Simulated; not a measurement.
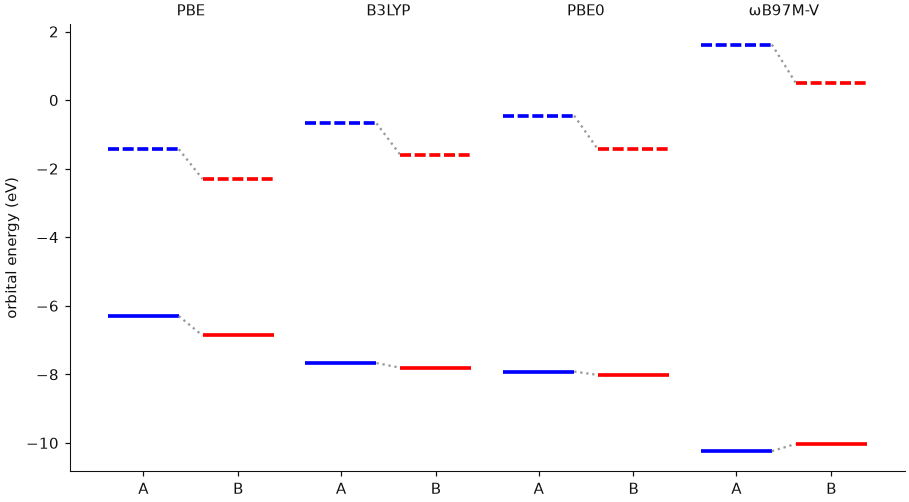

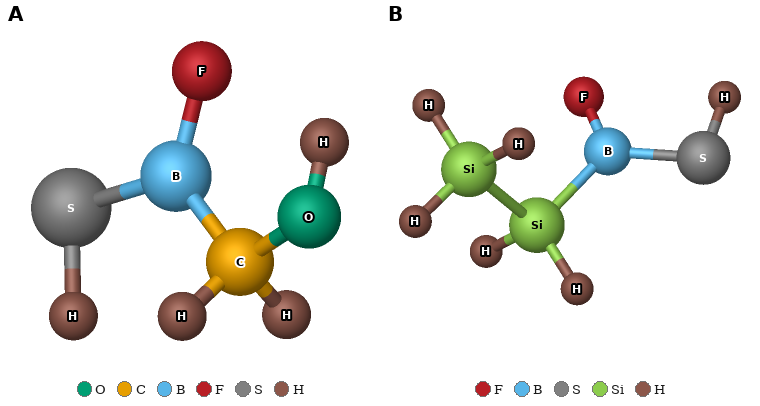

One change: A, CH₄BFOS (SMILES OCB(F)S), becomes B, BSi₂H₆SF (SMILES FB(S)[SiH2][SiH3]). CH₃O (bound through C) on B is replaced by Si₂H₅. HOMO (solid) and LUMO (dashed) computed in def2-TZVPP at PBE0-D4/def2-TZVP geometries, both minima by their frequencies, gas phase. Empty levels above zero depend strongly on the basis.

**What does the change do to HOMO and LUMO?**

PBE: the HOMO falls by 0.57 eV, the LUMO falls by 0.87 eV, and the separation goes from 4.87 to 4.57 eV. B3LYP: the HOMO falls by 0.14 eV, the LUMO falls by 0.92 eV, and the separation goes from 6.99 to 6.21 eV. PBE0: the HOMO falls by 0.10 eV, the LUMO falls by 0.99 eV, and the separation goes from 7.47 to 6.58 eV. ωB97M-V: the HOMO rises by 0.21 eV, the LUMO falls by 1.11 eV, and the separation goes from 11.86 to 10.54 eV.

**Do the functionals agree on the effect?**

Not on every direction; the HOMO shift lies between −0.57 and 0.21 eV and the LUMO shift between −1.11 and −0.87 eV, while the separations themselves differ by up to 7.0 eV between functionals.

Note: one conformer of each flexible molecule.
